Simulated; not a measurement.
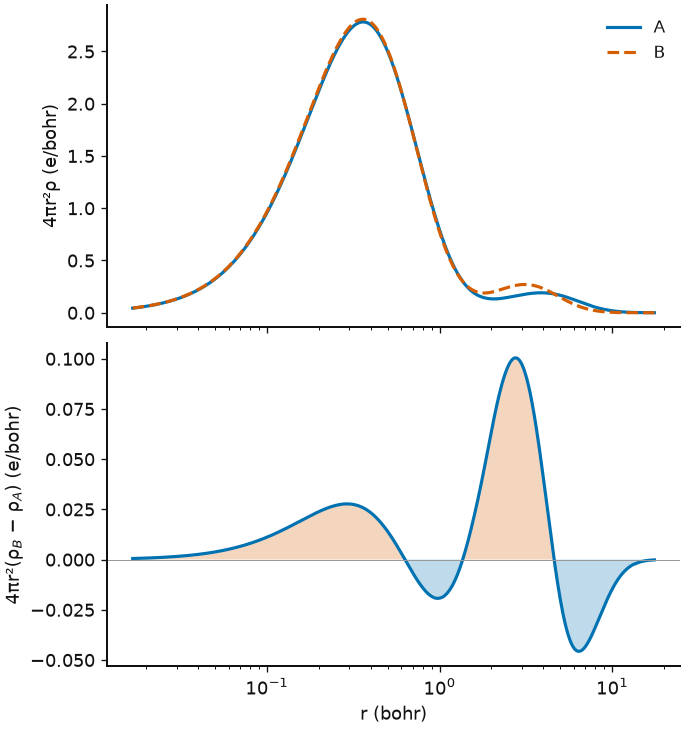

The neutral lithium atom was computed in two configurations: [He] 2p1 (open shells shared over both j by 2j + 1); [He] 2s1. Level of theory: Dirac Kohn-Sham, PBE, spin-unpolarised, spherical densities, finite nucleus. Computed with the in-house radial solver.

The plot shows both radial densities and the radial density of run B less that of run A; on the logarithmic r axis, areas aren't charges.

Which run is A and which is B? Where does the charge move?

A is [He] 2p1 (open shells shared over both j by 2j + 1); B is [He] 2s1. B holds 0.21 electrons more than A where the difference is positive (most at r = 2.8 bohr) and 0.21 electrons fewer where it is negative (most at r = 6.4 bohr), with no net change. The energy of B less that of A is −1.79 eV.

Time and hardware: of two timed runs behind this, the shorter took 0.04 s of wall time and the longer 0.05 s, on one thread (processor not recorded).
